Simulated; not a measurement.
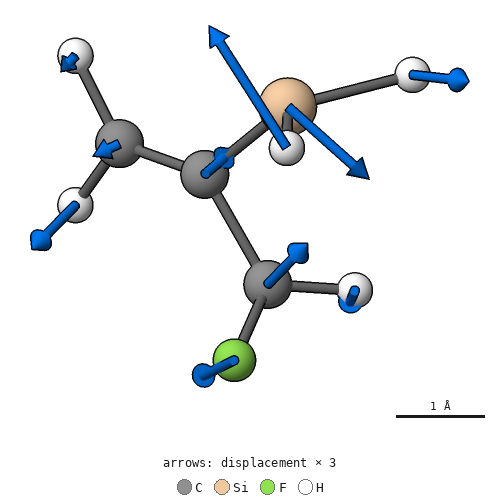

A relaxation of C$_{3}$H$_{5}$FSi. The starting structure is drawn; blue arrows show the displacements, magnified 3 times. The two geometries are superimposed by the best rigid fit.

Style: ball-and-stick. Shown from a free direction.

The run was meant to prepare an end point of a later path (torsion) calculation, from a guessed geometry; whether the relaxed structure still is that end point isn't judged here.

Method: RKS r2SCANh-D4/def2-SVP. (no spin polarisation; force threshold 0.015 eV/Å; at most 40 steps)

Describe the change and its energy.

Over 14 accepted moves (17 points after the start) the energy falls by 48.1 kcal/mol. The largest force component goes from 5.6 to 0.009 eV/Å. The line search rejected the trial steps at points 7, 12, 16 of the run, counted from 0. The atom that moves furthest after the best rigid fit is an H atom (0.56 Å). Largest moves by element: H 0.56 Å, F 0.45 Å, Si 0.42 Å, C 0.32 Å. Near-neighbour distances that change, for instance: C–Si 2.354 → 1.903 Å, C–Si 1.698 → 1.841 Å, C–F 1.449 → 1.366 Å, C–H 1.024 → 1.102 Å. Bond angles that change, for instance: Si–C–C 96.3° → 68.9°, C–C–Si 134.7° → 147.1°, C–Si–H 114.9° → 123.3°.

Time and hardware: the r2SCANh-D4/def2-SVP relaxation behind this (10 atoms in its input) took 64 s of wall time on 2 threads of Arm Neoverse V2, with a peak memory of 0.23 GiB. The command was `dft run input.yaml --threads 2 --pin off --max-ram 3072MiB --backend cpu --events-out ev --progress --plain --runs-dir out`. The host was shared with other jobs. The program was a development build.
